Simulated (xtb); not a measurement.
COS: calculation of the molecule and its ions

System: COS, SMILES O=C=S.
Method: GFN2-xTB (xtb 6.7.1 later snapshot).

The geometry was optimised with GFN2-xTB.

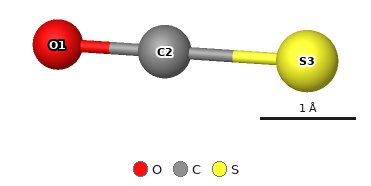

The structure (ball-and-stick view, seen at a tilt; atoms are numbered from 1 in the order of the input).

### Input (geom.xyz)
```
3
start
O      0.91828600     0.68165700     0.57981700
C      0.09179200     0.06816100     0.05796100
S     -1.01007800    -0.74981800    -0.63777800
```

Launched with:
```bash
xtb geom.xyz --acc 0.1 --gfn2 --vipea -u 0 | tee xtb.out
```

### Output
```
* xtb version 6.7.1
   ID    Z sym.   atoms
    1    8 O      1
    2    6 C      2
    3   16 S      3

           -------------------------------------------------
          |                Calculation Setup                |
           -------------------------------------------------

          program call               : xtb geom.xyz --acc 0.1 --gfn2 --vipea -u 0
          coordinate file            : geom.xyz
          omp threads                :                     1

           -------------------------------------------------
          |                 G F N 2 - x T B                 |
           -------------------------------------------------

      * Hamiltonian:
        H0-scaling (s, p, d)           1.850000    2.230000    2.230000
        zeta-weighting                 0.500000
      * Dispersion:
        s8                             2.700000
        a1                             0.520000
        a2                             5.000000
        s9                             5.000000
      * Repulsion:
        kExp                           1.500000    1.000000
        rExp                           1.000000
      * Coulomb:
        alpha                          2.000000
        third order                    shell-resolved
        anisotropic                    true
        a3                             3.000000
        a5                             4.000000
        cn-shift                       1.200000
        cn-exp                         4.000000
        max-rad                        5.000000

          ...................................................
          :                      SETUP                      :
          :.................................................:
          :  # basis functions                  18          :
          :  # atomic orbitals                  17          :
          :  # shells                            7          :
          :  # electrons                        16          :
          :  max. iterations                   250          :
          :  Hamiltonian                  GFN2-xTB          :
          :  restarted?                      false          :
          :  GBSA solvation                  false          :
          :  PC potential                    false          :
          :  electronic temp.          300.0000000     K    :
          :  accuracy                    0.1000000          :
          :  -> integral cutoff          0.3500000E+02      :
          :  -> integral neglect         0.1000000E-08      :
          :  -> SCF convergence          0.1000000E-06 Eh   :
          :  -> wf. convergence          0.1000000E-04 e    :
          :  Broyden damping             0.4000000          :
          :  net charge                          0          :
          :  unpaired electrons                  0          :
          ...................................................

 iter      E             dE          RMSdq      gap      omega  full diag
   1     -9.5269114 -0.952691E+01  0.694E+00    5.30       0.0  T
   2     -9.5469805 -0.200691E-01  0.341E+00    4.40       1.0  T
   3     -9.5549972 -0.801676E-02  0.251E+00    4.83       1.0  T
   4     -9.5582438 -0.324656E-02  0.364E-01    4.59       1.0  T
   5     -9.5584253 -0.181521E-03  0.115E-01    4.65       1.0  T
   6     -9.5584444 -0.190295E-04  0.624E-02    4.64       1.0  T
   7     -9.5584517 -0.733388E-05  0.140E-02    4.63       4.1  T
   8     -9.5584518 -0.812103E-07  0.255E-03    4.63      22.7  T
   9     -9.5584518 -0.717261E-08  0.944E-04    4.63      61.2  T
  10     -9.5584518 -0.177613E-08  0.111E-04    4.63     520.4  T
  11     -9.5584518 -0.231175E-10  0.174E-05    4.63    3327.6  T
  12     -9.5584518 -0.564881E-12  0.101E-07    4.63  100000.0  T

   *** convergence criteria satisfied after 12 iterations ***

         #    Occupation            Energy/Eh            Energy/eV
      -------------------------------------------------------------
         1        2.0000           -0.7895009             -21.4834
         2        2.0000           -0.7624772             -20.7481
         3        2.0000           -0.6464708             -17.5914
         4        2.0000           -0.6143565             -16.7175
         5        2.0000           -0.6143565             -16.7175
         6        2.0000           -0.5527278             -15.0405
         7        2.0000           -0.4481368             -12.1944
         8        2.0000           -0.4481368             -12.1944 (HOMO)
         9                         -0.2778564              -7.5609 (LUMO)
        10                         -0.2778564              -7.5609
        11                         -0.1730689              -4.7094
        12                         -0.0355025              -0.9661
        13                         -0.0355025              -0.9661
       ...                                ...                  ...
        17                          1.2533168              34.1045
      -------------------------------------------------------------
                  HL-Gap            0.1702804 Eh            4.6336 eV
             Fermi-level           -0.3629966 Eh           -9.8776 eV

 SCC (total)                   0 d,  0 h,  0 min,  0.002 sec
 SCC setup                      ...        0 min,  0.000 sec (  3.032%)
 Dispersion                     ...        0 min,  0.000 sec (  1.102%)
 classical contributions        ...        0 min,  0.000 sec (  0.215%)
 integral evaluation            ...        0 min,  0.000 sec ( 14.908%)
 iterations                     ...        0 min,  0.001 sec ( 62.770%)
 molecular gradient             ...        0 min,  0.000 sec ( 15.525%)
 printout                       ...        0 min,  0.000 sec (  2.002%)

         :::::::::::::::::::::::::::::::::::::::::::::::::::::
         ::                     SUMMARY                     ::
         :::::::::::::::::::::::::::::::::::::::::::::::::::::
         :: total energy              -9.453291724605 Eh    ::
         :: gradient norm              0.000042705762 Eh/a0 ::
         :: HOMO-LUMO gap              4.633564991496 eV    ::
         ::.................................................::
         :: SCC energy                -9.558451791434 Eh    ::
         :: -> isotropic ES            0.014912646212 Eh    ::
         :: -> anisotropic ES          0.001509046908 Eh    ::
         :: -> anisotropic XC          0.001234911458 Eh    ::
         :: -> dispersion             -0.001181055891 Eh    ::
         :: repulsion energy           0.105160066829 Eh    ::
         :: add. restraining           0.000000000000 Eh    ::
         :: total charge              -0.000000000000 e     ::
         :::::::::::::::::::::::::::::::::::::::::::::::::::::

           -------------------------------------------------
          |        vertical delta SCC IP calculation        |
           -------------------------------------------------

 iter      E             dE          RMSdq      gap      omega  full diag
   1     -8.9736146 -0.897361E+01  0.508E+00    4.63       0.0  T
   2     -8.9759525 -0.233794E-02  0.329E+00    4.62       1.0  T
   3     -8.9737299  0.222261E-02  0.131E+00    4.78       1.0  T
   4     -8.9772403 -0.351046E-02  0.418E-01    4.71       1.0  T
   5     -8.9771664  0.739697E-04  0.351E-01    4.78       1.0  T
   6     -8.9772962 -0.129789E-03  0.949E-02    4.75       1.0  T
   7     -8.9772877  0.848456E-05  0.122E-01    4.72       1.0  T
   8     -8.9773104 -0.227530E-04  0.104E-02    4.73       5.6  T
   9     -8.9773106 -0.155574E-06  0.269E-03    4.73      21.4  T
  10     -8.9773106 -0.945134E-08  0.111E-04    4.73     518.3  T
  11     -8.9773106  0.319389E-11  0.870E-05    4.73     663.6  T
  12     -8.9773106  0.195275E-10  0.133E-04    4.73     432.6  T
  13     -8.9773106 -0.298996E-10  0.240E-06    4.73   24050.7  T
     SCC iter.                  ...        0 min,  0.001 sec
     gradient                   ...        0 min,  0.000 sec
------------------------------------------------------------------------
empirical IP shift (eV):    4.8455
delta SCC IP (eV):   10.9682
------------------------------------------------------------------------
           -------------------------------------------------
          |        vertical delta SCC EA calculation        |
           -------------------------------------------------

 iter      E             dE          RMSdq      gap      omega  full diag
   1     -9.6442833 -0.964428E+01  0.804E+00    0.00       0.0  T
   2     -9.6837750 -0.394917E-01  0.681E+00    0.00       1.0  T
   3     -9.6943094 -0.105344E-01  0.388E+00    0.00       1.0  T
   4     -9.6937981  0.511283E-03  0.880E-01    0.00       1.0  T
   5     -9.6950146 -0.121648E-02  0.405E-01    0.00       1.0  T
   6     -9.6947941  0.220541E-03  0.363E-01    0.00       1.0  T
   7     -9.6950402 -0.246085E-03  0.793E-02    0.00       1.0  T
   8     -9.6950477 -0.755220E-05  0.287E-02    0.00       2.0  T
   9     -9.6950491 -0.140752E-05  0.141E-02    0.00       4.1  T
  10     -9.6950494 -0.320247E-06  0.578E-04    0.00      99.9  T
  11     -9.6950494  0.247390E-09  0.538E-04    0.00     107.2  T
  12     -9.6950494 -0.609795E-09  0.656E-06    0.00    8803.1  T
  13     -9.6950494  0.888178E-14  0.606E-06    0.00    9521.9  T
     SCC iter.                  ...        0 min,  0.001 sec
     gradient                   ...        0 min,  0.000 sec
------------------------------------------------------------------------
empirical EA shift (eV):    4.8455
delta SCC EA (eV):   -1.1285
------------------------------------------------------------------------
           -------------------------------------------------
          |                Property Printout                |
           -------------------------------------------------

    * Orbital Energies and Occupations

         #    Occupation            Energy/Eh            Energy/eV
      -------------------------------------------------------------
         1        2.0000           -0.5019542             -13.6589
         2        2.0000           -0.4858860             -13.2216
         3        2.0000           -0.3706944             -10.0871
         4        2.0000           -0.3174531              -8.6383
         5        2.0000           -0.3174531              -8.6383
         6        2.0000           -0.2711702              -7.3789
         7        2.0000           -0.1765709              -4.8047
         8        2.0000           -0.1765709              -4.8047
         9        0.5000            0.0087005               0.2368 (HOMO)
        10        0.5000            0.0087005               0.2368 (LUMO)
        11                          0.0823008               2.2395
        12                          0.2035823               5.5398
        13                          0.2035823               5.5398
        14                          0.3121240               8.4933
        15                          0.3121240               8.4933
        16                          0.7775210              21.1574
        17                          1.5386129              41.8678
      -------------------------------------------------------------
                  HL-Gap            0.0000000 Eh            0.0000 eV
             Fermi-level           -0.0376174 Eh           -1.0236 eV

     #   Z          covCN         q      C6AA      α(0)
     1   8          0.863    -0.480    23.343     6.478
     2   6          1.832     0.210    26.201     8.270
     3  16          0.984    -0.730   173.214    22.260

 Mol. C6AA /au·bohr⁶  :        529.290691
 Mol. C8AA /au·bohr⁸  :      19832.633115
 Mol. α(0) /au        :         37.007655

Wiberg/Mayer (AO) data.
largest (>0.10) Wiberg bond orders for each atom

 ---------------------------------------------------------------------------
     #   Z sym  total        # sym  WBO       # sym  WBO       # sym  WBO
 ---------------------------------------------------------------------------
     1   8      1.917 --     2      1.705     3      0.213
     2   6      3.303 --     1      1.705     3      1.599
     3  16      1.812 --     2      1.599     1      0.213
 ---------------------------------------------------------------------------

Topologies differ in total number of bonds
Writing topology from bond orders to xtbtopo.mol

molecular dipole:
                 x           y           z       tot (Debye)
 q only:        0.598       0.444       0.377
   full:        0.816       0.606       0.515       2.896
molecular quadrupole (traceless):
                xx          xy          yy          xz          yz          zz
 q only:       -2.153      -4.565       0.608      -3.883      -2.883       1.545
  q+dip:       -2.823      -5.987       0.797      -5.092      -3.780       2.026
   full:       -2.907      -6.164       0.821      -5.243      -3.892       2.086

           -------------------------------------------------
          | TOTAL ENERGY               -9.589889378621 Eh   |
          | GRADIENT NORM               0.170649046726 Eh/α |
          | HOMO-LUMO GAP               0.000000002907 eV   |
           -------------------------------------------------

------------------------------------------------------------------------
------------------------------------------------------------------------
 total:
 *  cpu-time:     0 d,  0 h,  0 min,  0.010 sec
 * ratio c/w:     1.000 speedup
 SCF:
 *  cpu-time:     0 d,  0 h,  0 min,  0.004 sec
 * ratio c/w:     0.999 speedup
```

### Standard error
```
normal termination of xtb
```

### Summary

| quantity | value |
| --- | --- |
| outcome | converged |
| electrons treated | 16 |
| total energy | −9.453292 hartree |
| dispersion energy | −0.001181 hartree |
| basis functions | 18 |
| hardware | 1 thread of Arm Neoverse V2, 24 GiB of memory available, shared host |
| peak memory | 0.072 GiB |

### Notes

Settings chosen away from the usual ones: method = gfn2-xtb; task = vipea; x = {"accuracy": 0.1}; geo = {"prev": "A"}.
